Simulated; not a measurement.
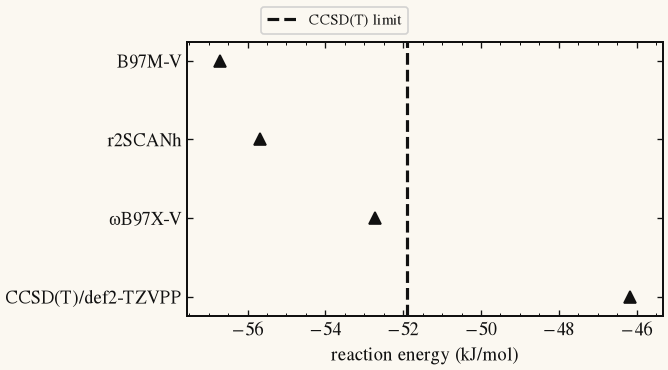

Electronic reaction energy of CH₂BClO (ClB1CO1) + CH₇BSSi (B[SiH](C)S) → CH₄B₂O (BB1CO1) + CH₅ClSSi (C[SiH](S)Cl) (SMILES in brackets) at several levels (functionals in def2-TZVPP unless a basis is named), isolated molecules at PBE0-D4 triple-zeta geometries, minima by their frequencies, no zero-point or thermal terms. The line is frozen-core CCSD(T) at the basis limit (MP2 extrapolated from triple and quadruple zeta, plus CCSD(T) less MP2 in a smaller set). No dispersion term is added to r2SCANh. The distance of CCSD(T)/def2-TZVPP to the limit includes basis error. The limit lies 5.7 kJ/mol from CCSD(T)/def2-TZVPP, so the line itself is uncertain by a part of that.

Which level comes closest to the line (CCSD(T) limit), and which misses most?

Answer. Closest ωB97X-V (−52.7 kJ/mol), against −51.9 kJ/mol; farthest CCSD(T)/def2-TZVPP (−46.2 kJ/mol).

What range do the values span, the line included?

Answer. From −56.7 kJ/mol (B97M-V) to −46.2 kJ/mol (CCSD(T)/def2-TZVPP).
